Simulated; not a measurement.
The input:

```
crystal:
  lattice:
    - [5.093172549, 0.0, 0.0]
    - [-2.5465862745, 4.4108168133, 0.0]
    - [0.0, 0.0, 23.4767358114]
  atoms:
    - { symbol: Br, position: [0.3333333333, 0.6666666667, 0.416650056] }
    - { symbol: Br, position: [0.6666666667, 0.3333333333, 0.4167152789] }
    - { symbol: Ra, position: [0.0, 0.0, 0.4999999438] }
    - { symbol: Br, position: [0.3333333333, 0.6666666667, 0.5832821087] }
    - { symbol: Br, position: [0.6666666667, 0.3333333333, 0.5833526127] }
basis:
  ecutwfc: 600
  ecutrho_ratio: 5
kpoints:
  mp_grid: { grid: [6, 6, 1] }
  band_path:
    path:
      - [0.5, 0, 0]
      - [0, 0, 0]
      - [0.3333333333333, 0.3333333333333, 0]
      - [0.5, 0, 0]
    npoints: 12
hamiltonian:
  xc: pbe
  dispersion: d3bj
scf:
  occupations: { method: gaussian, width: 0.05 }
  n_extra_bands: 32
output:
  forces: true
  eigenvalues: true
  populations: true
  fatbands: true
  write_density: true
  write_potential: true
  elf: true
  volumetric_format: npy
magnetization:
  noncollinear: true
  spin_orbit: true
efield:
  axis: 3
  dipole_correction: true
  ramp_width: 0.04
```

Run as:
```bash
dft run input.yaml --threads 2 --pin off --max-ram 4096MiB --backend cpu --events-out ev --progress --plain --runs-dir out
```

What does the potential across the slab give for the work function?

The work function is 6.11 eV, the same on both faces. The two vacuum levels agree, so the slab has no net dipole along its normal. The outermost atoms are 3.9 Å apart, which leaves 19.6 Å of vacuum in a cell 23.5 Å high.

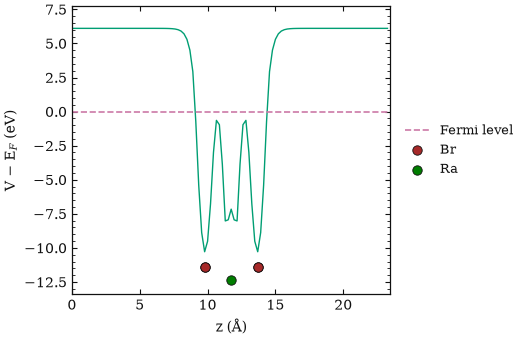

Plane-averaged electrostatic potential energy of an electron across the slab; circles at the bottom mark the heights of the atoms.

The PBE+D3(BJ) single point with spin-orbit coupling behind this (5 atoms in its input) took 11 min of wall time on 2 threads of Arm Neoverse V2, with a peak memory of 3.9 GiB. The host was shared, so the time is rough. The program was a development build.
